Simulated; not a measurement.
# Cu9 slab: relaxing the atoms, part 2 of 2

Aim: for Cu9 slab, 5 runs in a chain (relaxing the atoms).

DFT PBE, scalar-relativistic, plane waves, PAW. Earlier steps stand in the parts before.

## (5) Relaxing the atoms

Contents of input.yaml:

```yaml
crystal:
  lattice:
    - [2.6445793616, 0.0, 0.0]
    - [0.0, 2.6445793616, 0.0]
    - [0.0, 0.0, 29.96]
  atoms:
    - { symbol: Cu, position: [0.0, 0.0, 0.2503337784] }
    - { symbol: Cu, position: [0.5, 0.5, 0.3127503338] }
    - { symbol: Cu, position: [0.0, 0.0, 0.3751668892] }
    - { symbol: Cu, position: [0.5, 0.5, 0.4375834446] }
    - { symbol: Cu, position: [0.0, 0.0, 0.5] }
    - { symbol: Cu, position: [0.5, 0.5, 0.5624165554] }
    - { symbol: Cu, position: [0.0, 0.0, 0.6248331108] }
    - { symbol: Cu, position: [0.5, 0.5, 0.6872496662] }
    - { symbol: Cu, position: [0.0, 0.0, 0.7496662216] }
scf:
  occupations: { method: gaussian, width: 0.1 }
output:
  forces: true
  stress: false
  write_density: true
  write_potential: true
  elf: true
  volumetric_format: npy
hamiltonian:
  xc: pbe
efield:
  axis: 3
  dipole_correction: true
kpoints:
  mp_grid: { grid: [16, 16, 1] }
relax:
  f_tol: 0.005
```

Started as:

```bash
> dft run input.yaml --threads 4 --pin off --max-ram 8192MiB --backend cpu --events-out ev --progress --plain --runs-dir out
```

The log of the run:

```text
Warning: RAYON_NUM_THREADS=4 ignored (pool sized by the plan → 4); use --threads N
Engine: dft, aarch64-unknown-linux-gnu
Pseudopotentials: kind: paw
Pseudopotential: Cu, paw, valence charge 19, recommended cutoff 420 eV (normal), Cu.paw
Functional definition: PBE
  parameter kappa = 0.804
  parameter beta = 0.06672455060314922
  exchange = pbe_x(kappa = kappa, mu = beta*pi^2/3)
  correlation = pbe_c(beta = beta)
Crystal: 9 atoms, lattice volume = 209.534 Å³
Basis set: ecut = 420 eV, 4113 PW (Γ), exchange–correlation on 36×36×432 points (8 copies of the dense FFT grid, shifted against one another)
Bands: 103, of which v1, the nominal top of the filled ones, is band 86 counted from 1 (85 counted from 0)
Symmetry: 8 space group operations
k-points: 45 of 256
Non-local potential: Cu, projectors of the file, l = 0: 3, l = 1: 2, l = 2: 3, l = 3: 1
PAW form: soft (Blöchl's): semilocal exchange-correlation on the pseudo side does not see the compensation charge
PAW one-centre angular grid: Cu, 590 points (default); XC on 64 Gauss nodes
Initial density: superposition of atomic densities (neutral atoms: chi_scale 0, normalization atom), corrected by the library's trained network
Initial wavefunctions: pseudopotential atomic-orbital guess
Functional: x = pbe(κ = 0.804, μ = 0.2195149727645171), c = pbe(β = 0.06672455060314922)
SCF iter   1: F=—  HF=-59624.898698 eV  |F-HF|=—  |Δ(HF+E_count)|=         —  Δρ=1.95e-3  dr2=3.61e-2  ethr=1.77e-3  p=0.000 e·Å  D=3.17e-13 V/Å  ΔV_dip=-0.00 eV  dr2_dipole=2.71e-10  V_vac-E_F(+/−)=4.47/4.47 eV  ⟨swp⟩=6.2  Hψ=17718  notcnv=0  defer=114
efield: sawtooth ramp at fractional position 0.9500 (placed from the atoms, in the widest stretch of the axis that holds none; the zero of the levels goes with the place), width 0.1000; the density the first Hamiltonian is built on has a dipole p = 0.000 e·Å; the dipole correction subtracts the counter field D = 3.17e-13 V/Å, which shifts the + side's vacuum level by -0.00 eV against the − side's; the planar-averaged density in the ramp window peaks in size at 3.4e-5 e/Å³
preconditioner: auto → LDOS  [metal: Δε(μ)=0.016 eV  Ē_g=8.352 eV  σ=0.100 eV  W_gap=0.09  n_scr=68 (ndim 8)  ℏωp=25.5 eV  f_vac=0.415  D(μ)=3.78/eV (n_scr^D=16)  β→1.0]
SCF iter   2: F=—  HF=-59624.901450 eV  |F-HF|=—  |Δ(HF+E_count)|=   2.75e-3  Δρ=2.18e-3  dr2=6.19e-3  ethr=2.11e-5  p=-0.000 e·Å  D=-4.73e-6 V/Å  ΔV_dip=0.00 eV  dr2_dipole=3.49e-11  V_vac-E_F(+/−)=4.49/4.49 eV  ⟨swp⟩=2.3  Hψ=8654  notcnv=0  defer=240
SCF iter   3: F=—  HF=-59624.900959 eV  |F-HF|=—  |Δ(HF+E_count)|=   4.92e-4  Δρ=1.27e-3  dr2=2.57e-3  ethr=3.62e-6  p=-0.000 e·Å  D=-5.21e-7 V/Å  ΔV_dip=0.00 eV  dr2_dipole=5.05e-12  V_vac-E_F(+/−)=4.50/4.50 eV  ⟨swp⟩=2.0  Hψ=7200  notcnv=0  defer=240
SCF iter   4: F=—  HF=-59624.900681 eV  |F-HF|=—  |Δ(HF+E_count)|=   2.77e-4  Δρ=4.90e-4  dr2=4.19e-4  ethr=1.50e-6  p=-0.000 e·Å  D=-3.13e-7 V/Å  ΔV_dip=0.00 eV  dr2_dipole=6.12e-12  V_vac-E_F(+/−)=4.50/4.50 eV  ⟨swp⟩=2.0  Hψ=5812  notcnv=0  defer=240
SCF iter   5: F=—  HF=-59624.900717 eV  |F-HF|=—  |Δ(HF+E_count)|=   3.53e-5  Δρ=1.80e-4  dr2=6.05e-5  ethr=2.45e-7  p=-0.000 e·Å  D=-8.77e-8 V/Å  ΔV_dip=0.00 eV  dr2_dipole=1.56e-11  V_vac-E_F(+/−)=4.51/4.51 eV  ⟨swp⟩=2.0  Hψ=6253  notcnv=0  defer=239
SCF iter   6: F=—  HF=-59624.900715 eV  |F-HF|=—  |Δ(HF+E_count)|=   1.86e-6  Δρ=3.35e-5  dr2=2.07e-6  ethr=3.54e-8  p=-0.000 e·Å  D=-2.39e-7 V/Å  ΔV_dip=0.00 eV  dr2_dipole=1.93e-12  V_vac-E_F(+/−)=4.51/4.51 eV  ⟨swp⟩=2.0  Hψ=6168  notcnv=0  defer=239
SCF iter   7: F=—  HF=-59624.900717 eV  |F-HF|=—  |Δ(HF+E_count)|=   2.33e-6  Δρ=3.09e-5  dr2=1.63e-6  ethr=3.65e-10  p=-0.000 e·Å  D=-1.53e-7 V/Å  ΔV_dip=0.00 eV  dr2_dipole=3.83e-12  V_vac-E_F(+/−)=4.51/4.51 eV  ⟨swp⟩=10.8  Hψ=41416  notcnv=0
SCF iter   8: F=-59624.900717 eV  HF=-59624.900717 eV  |F-HF|=4.05e-7  |Δ(HF+E_count)|=   1.78e-7  Δρ=1.60e-5  dr2=5.56e-7  ethr=3.65e-10  p=-0.000 e·Å  D=-1.05e-7 V/Å  ΔV_dip=0.00 eV  dr2_dipole=7.73e-13  V_vac-E_F(+/−)=4.51/4.51 eV  ⟨swp⟩=8.2  Hψ=34215  notcnv=0
SCF 1 converged in 8 iterations: F = -59624.900717 eV  dr2 = 5.56e-7
relax step   1: F+E_penalty+E_count = -59624.90071675 eV  Δ(F+E_penalty+E_count) = +0.000e0 eV  max|allowed force component| = 5.937e-1 eV/Å  Δτ_max = 0.0000 Å  (8 SCF iters, dr2 threshold 6.25e-7 eV, accepted)
[... 15 lines left out ...]
relax step   2: F+E_penalty+E_count = -59625.06836683 eV  Δ(F+E_penalty+E_count) = -1.677e-1 eV  max|allowed force component| = 4.062e-1 eV/Å  Δτ_max = 0.1943 Å  (9 SCF iters, dr2 threshold 2.20e-5 eV, accepted)
[... 13 lines left out ...]
relax step   3: F+E_penalty+E_count = -59625.17304063 eV  Δ(F+E_penalty+E_count) = -1.047e-1 eV  max|allowed force component| = 1.139e-1 eV/Å  Δτ_max = 0.1948 Å  (9 SCF iters, dr2 threshold 1.03e-5 eV, accepted)
[... 14 lines left out ...]
relax step   4: F+E_penalty+E_count = -59625.21984155 eV  Δ(F+E_penalty+E_count) = -4.680e-2 eV  max|allowed force component| = 4.877e-2 eV/Å  Δτ_max = 0.2000 Å  (10 SCF iters, dr2 threshold 1.02e-6 eV, accepted)
[... 11 lines left out ...]
relax step   5: F+E_penalty+E_count = -59625.22027101 eV  Δ(F+E_penalty+E_count) = -4.295e-4 eV  max|allowed force component| = 1.797e-3 eV/Å  Δτ_max = 0.0076 Å  (7 SCF iters, dr2 threshold 1.87e-7 eV, accepted)
[... 7 lines left out ...]
relax step   6: F+E_penalty+E_count = -59625.22027102 eV  Δ(F+E_penalty+E_count) = -1.538e-8 eV  max|allowed force component| = 1.755e-3 eV/Å  Δτ_max = 0.0000 Å  (3 SCF iters, accepted)
NSCF: frozen V_eff on 45 k-points
the band table was solved once a step of the walk had ended and its energy, with any forces and stress, was formed, with the checks that follow a solve (23562 applications of the Hamiltonian). They found nothing against the state; the energy, forces and stress were not computed again (output.eigenvalues in the input reference)
WARN: The output density's exchange-correlation potential varies sharply where the density is thin. Do not read a vacuum level from v_tot or v_xc, or from such a field of the output density. On a cell that repeats whose density bears no net charge and no dipole along the vacuum's axis use v_es (v_loc + v_h of the components); under efield.dipole_correction with no amplitude use v_es + v_field, which holds any external_charges[].barrier, or the levels of the report's work_function block, which leave it out; under a non-zero efield.amplitude the vacuum is tilted and has no level; on a cell that repeats and bears such a dipole with no correction it is tilted too, and efield.dipole_correction with no amplitude gives each side of its ramp a level where efield: is served; in a cell that repeats whose density bears a net charge (total_charge, or a fill off its count) it is curved and has none; of a slab under crystal.periodic whose density bears no net charge use v_es, which has a level on each side, short of where the two are joined; of another it falls or rises all the way out and has none; of a slab beside external_charges read slab_vacuum_level instead, which it has where they leave it neutral. The grid or the basis barely resolves most such structure, and the values can differ between equally converged runs; as a rule a tighter scf.convergence.dr2_threshold does not remove it. Where the density itself ripples (under the LDA too) a higher basis.ecutwfc lessens it. The files hold the spikes' plane waves up to the density's cutoff. Files: v_tot_of_output_density and the like, and their columns of v_z.tsv (output.write_potential); v_xc_of_output_density and the like, and their columns of v_comp_z.tsv (output.write_potential_components). Measured: with its Gaussian average of σ = 0.25 Å subtracted twice, the exchange-correlation potential is over 0.1 eV at 143 of the grid points where the equally averaged density (valence and model cores) is under 1e-3 e/Å³, and 0.241 eV at the most among them, at an averaged density of 1.4e-8 e/Å³. The input density's (outcome.potential() and, of a run that writes arrays, v_tot and v_xc) is over 0.1 eV, so measured, at 5 points of its own thin density, 0.151 eV at the most. See output.write_potential in the manual, Limitations
SCF converged after 3 iterations
Free energy (F): -59625.220271 eV
Harris-Foulkes:  -59625.220271 eV  (|F-HF|=1.70e-8)
Internal energy: -59625.203691 eV  (E = F + TS)
E sigma→0 (E₀):  -59625.211981 eV
Entropy (-TS):   -0.016580 eV (-1.842 meV/atom)
Fermi energy:    6.358613 eV
Dipole field:    D = -0.000001 V/Å  (p = -0.000001 e·Å, saw-weighted, corrected)
Work function:   Φ+ = 4.4455 eV   Φ− = 4.4455 eV
Levels:          The Fermi level and band energies are counted from a zero that moves with the ramp; work functions are not
--- Per-component energies (eV) ---
  E_band       = -4989.828085
  E_kinetic    = 2695.826941
  E_local      = -478256.954071  (includes V_loc(G=0)·N_el)
  E_nonlocal   = 3519.503639
  E_hartree    = 236085.813283
  E_xc         = -801.133601
  E_vxc        = -1033.416129  (∫ρ·V_xc dr)
  E_paw        = -14976.535308  (= ΣΔE_a)
  E_vpaw       = -4086.381469  (= ΣTr[D̂ρ^β])
  E_aug_tail   = 0.002444  (compensation charges beyond the density's cutoff)
  E_efield     = 0.000000  (sawtooth field / dipole correction)
  E_vefield    = 0.000000  (∫n·V_field dr)
  E_ewald      = 192108.272983
  E_smearing   = -0.016580  (= −TS)
  E_closure    = -0.000000  (closes the sum)
  Σ components = -59625.220271   (vs F -59625.220271, Δ=0.00e0)
--- Forces (eV/Å), atoms counted from 1 ---
  atom   1  Cu    -0.00000000     0.00000000    -0.00107017
  atom   2  Cu     0.00000000     0.00000000     0.00175453
  atom   3  Cu     0.00000000    -0.00000000     0.00004744
  atom   4  Cu     0.00000000     0.00000000     0.00111018
  atom   5  Cu    -0.00000000     0.00000000    -0.00000031
  atom   6  Cu    -0.00000000     0.00000000    -0.00111081
  atom   7  Cu    -0.00000000     0.00000000    -0.00004801
  atom   8  Cu    -0.00000000     0.00000000    -0.00175518
  atom   9  Cu     0.00000000     0.00000000     0.00107262
  max |Σ_I F_I| component: 2.91e-7 eV/Å
--- Band table (eV; the first three rows and the last of 45) ---
  k-point 0: bands = ["-106.1930", "-106.1901", "-106.1896", "-106.1873", "-106.1793", "-106.1668", "-106.1667", "-105.7202", "-105.7202", "-63.6017", "-63.5898", "-63.5803", "-63.5653", "-63.5563", "-63.5563", "-63.5477", "-63.5477", "-63.5429", "-63.5429", "-63.5409", "-63.5382", "-63.5382", "-63.5239", "-63.5239", "-63.5196", "-63.5116", "-63.5104", "-63.5104", "-63.5084", "-63.5084", "-63.0997", "-63.0997", "-63.0997", "-63.0997", "-63.0725", "-63.0725", "-2.7474", "-2.3101", "-1.6306", "-0.7059", "0.3514", "1.2490", "1.6263", "1.7944", "1.8028", "2.0547", "2.1870", "2.3738", "2.6265", "2.9257", "3.2141", "3.3324", "3.3324", "3.4414", "3.4414", "3.4534", "3.6012", "3.6012", "3.6165", "3.6532", "3.8251", "3.8251", "4.0191", "4.0359", "4.0870", "4.1052", "4.1054", "4.1054", "4.1950", "4.2509", "4.2528", "4.3134", "4.3832", "4.4006", "4.4018", "4.4018", "4.4573", "4.5907", "4.6697", "4.6697", "4.6906", "4.8644", "4.8644", "4.8883", "4.8889", "4.9191", "4.9191", "5.1326", "6.4249", "7.6653", "8.5333", "10.6147", "10.9229", "11.8015", "13.0562", "14.3009", "15.9556", "16.0492", "18.1955", "18.1955", "18.4672", "18.5409", "18.7941"]
[... 3 lines left out ...]
--- Relaxed structure (6 steps of the walk, 6 accepted, 0 SCFs on fresh bases) ---
  F+E_penalty+E_count = -59625.22027102 eV   max|allowed force component| = 1.755e-3 eV/Å
  atoms:
    - { symbol: Cu, position: [4.383943843027947e-17, 2.2656843414143707e-34, 0.270251125833953] }
    - { symbol: Cu, position: [0.49999999999999994, 0.49999999999999994, 0.32606331619236545] }
    - { symbol: Cu, position: [2.0221847515727676e-17, 5.1787070660899904e-34, 0.38435417756747564] }
    - { symbol: Cu, position: [0.49999999999999994, 0.49999999999999994, 0.44223419775774525] }
    - { symbol: Cu, position: [1.9841837205013192e-23, 2.9939400225832754e-34, 0.5000000090146401] }
    - { symbol: Cu, position: [0.49999999999999994, 0.49999999999999994, 0.5577658177725267] }
    - { symbol: Cu, position: [-2.0221833377837462e-17, 5.1787070660899904e-34, 0.6156458288557197] }
    - { symbol: Cu, position: [0.49999999999999994, 0.49999999999999994, 0.673936677074472] }
    - { symbol: Cu, position: [-4.383949177304456e-17, 2.2656843414143707e-34, 0.7297488499311018] }
```

Run time: 5.9 min. Hardware: 4 threads of Arm Neoverse N1, shared host; peak memory 1.3 GiB.

Relaxation path:

```
step  E - E(step 1) (eV/cell)  largest force component (eV/Å)
   1                   0.0000                          0.5937
   2                  -0.1677                          0.4062
   3                  -0.2723                          0.1139
   4                  -0.3191                          0.0488
   5                  -0.3196                          0.0018
   6                  -0.3196                          0.0018
```

Step 1 is the start.

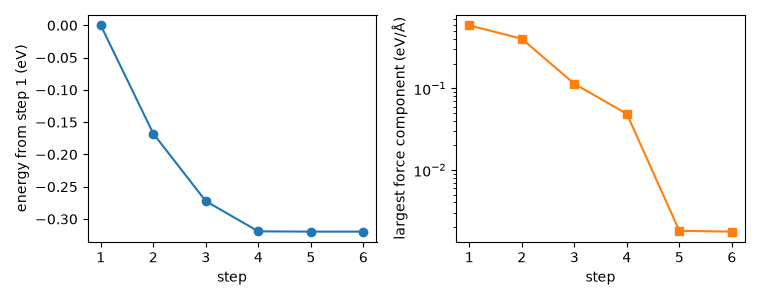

Energy and largest force along the relaxation.

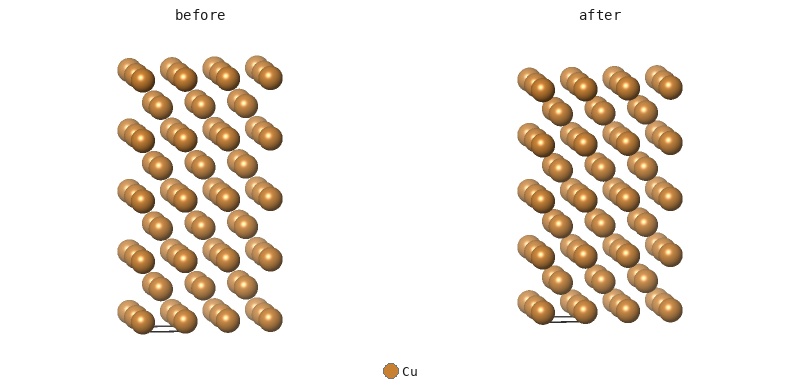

The structure before (left) and after (right) the relaxation, drawn at the same scale.

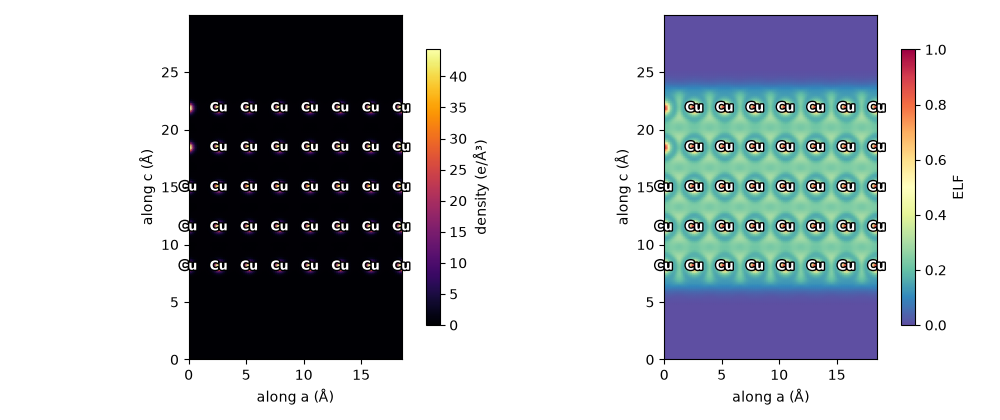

Density (left) and ELF (right) in a lattice plane of the grid's cell (edges 2.64 and 29.96 Å, at 0.000 of the third edge), which holds Cu. Only atoms in the plane are labelled; the density scale stops at 44.33 e/Å³. Both are smooth fields of the valence electrons: close to the nuclei they are not physical.

## (6) Relaxing the atoms

Contents of input.yaml:

```yaml
crystal:
  lattice:
    - [2.6870057685, 0.0, 0.0]
    - [0.0, 2.6870057685, 0.0]
    - [0.0, 0.0, 30.2]
  atoms:
    - { symbol: Cu, position: [0.0, 0.0, 0.2483443709] }
    - { symbol: Cu, position: [0.5, 0.5, 0.3112582781] }
    - { symbol: Cu, position: [0.0, 0.0, 0.3741721854] }
    - { symbol: Cu, position: [0.5, 0.5, 0.4370860927] }
    - { symbol: Cu, position: [0.0, 0.0, 0.5] }
    - { symbol: Cu, position: [0.5, 0.5, 0.5629139073] }
    - { symbol: Cu, position: [0.0, 0.0, 0.6258278146] }
    - { symbol: Cu, position: [0.5, 0.5, 0.6887417219] }
    - { symbol: Cu, position: [0.0, 0.0, 0.7516556291] }
scf:
  occupations: { method: gaussian, width: 0.1 }
output:
  forces: true
  stress: false
hamiltonian:
  xc: pbe
efield:
  axis: 3
  dipole_correction: true
kpoints:
  mp_grid: { grid: [16, 16, 1] }
relax:
  f_tol: 0.005
```

Started as:

```bash
> dft run input.yaml --threads 4 --pin off --max-ram 8192MiB --backend cpu --events-out ev --progress --plain --runs-dir out
```

The log of the run, cut to the lines that bear on the results:

```text
Warning: RAYON_NUM_THREADS=4 ignored (pool sized by the plan → 4); use --threads N
[...]
[... 3 set-up lines as earlier in the session ...]
[...]
Crystal: 9 atoms, lattice volume = 218.044 Å³
Basis set: ecut = 420 eV, 4305 PW (Γ), exchange–correlation on 36×36×432 points (8 copies of the dense FFT grid, shifted against one another)
Bands: 103, of which v1, the nominal top of the filled ones, is band 86 counted from 1 (85 counted from 0)
[... 1 set-up line as earlier in the session ...]
k-points: 45 of 256
[...]
SCF iter   1: F=—  HF=-59624.447419 eV  |F-HF|=—  |Δ(HF+E_count)|=         —  Δρ=1.82e-3  dr2=1.47e-2  ethr=1.77e-3  p=0.000 e·Å  D=2.67e-14 V/Å  ΔV_dip=-0.00 eV  dr2_dipole=2.10e-8  V_vac-E_F(+/−)=4.50/4.50 eV  ⟨swp⟩=6.3  Hψ=17723  notcnv=0  defer=99
[...]
  atom   5  Cu     0.00000000     0.00000000    -0.00000005
  atom   6  Cu     0.00000000     0.00000000    -0.00381307
  atom   7  Cu     0.00000000     0.00000000     0.00204301
  atom   8  Cu     0.00000000     0.00000000     0.00059950
[...]
--- Relaxed structure (8 steps of the walk, 8 accepted, 0 SCFs on fresh bases) ---
  F+E_penalty+E_count = -59625.11547304 eV   max|allowed force component| = 3.813e-3 eV/Å
  atoms:
    - { symbol: Cu, position: [-1.9785477127154635e-35, 0.0, 0.2779379535566922] }
    - { symbol: Cu, position: [0.5, 0.5, 0.33180059720618804] }
    - { symbol: Cu, position: [3.397129091643532e-35, 0.0, 0.3881878141269927] }
    - { symbol: Cu, position: [0.5, 0.5, 0.4440942150918843] }
    - { symbol: Cu, position: [-2.3145275129879012e-35, 0.0, 0.5000000015729588] }
    - { symbol: Cu, position: [0.5, 0.5, 0.5559057880379625] }
    - { symbol: Cu, position: [7.092906894640343e-36, 0.0, 0.6118121886193686] }
    - { symbol: Cu, position: [0.5, 0.5, 0.6681994002624035] }
    - { symbol: Cu, position: [1.6052368235238669e-35, 0.0, 0.722062041525549] }
```

Run time: 6.1 min. Hardware: 4 threads of Arm Neoverse N1, shared host; peak memory 1.2 GiB.

Relaxation path:

```csv
step,E - E(step 1) (eV/cell),largest force component (eV/Å)
1,0.0000,0.7533
2,-0.2411,0.5663
3,-0.4171,0.2393
4,-0.5652,0.1438
5,-0.6516,0.0590
6,-0.6626,0.0349
7,-0.6657,0.0038
8,-0.6657,0.0038
```

Step 1 is the start.

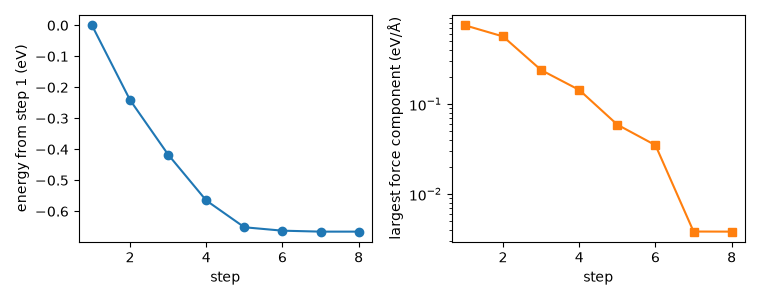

Energy and largest force along the relaxation.

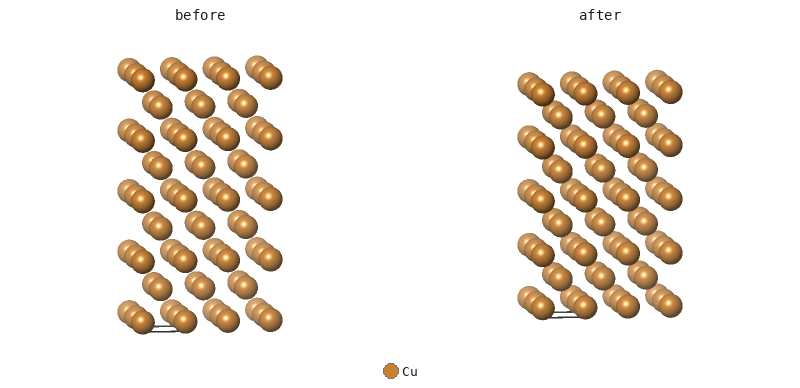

The structure before (left) and after (right) the relaxation, drawn at the same scale.

## (7) Results

The summary covers parts 1 to 2.

```
step  energy above the lowest (eV)  gap on the mesh (eV)     time
   2                         0.003                  0.00    4 min
   3                         0.000                   n/a  2.6 min
   4                         0.037                   n/a  5.2 min
   5                         0.127                  0.00  5.9 min
   6                         0.230                   n/a  6.1 min
```

The values hold for the settings typed; their convergence was not tested in this session.
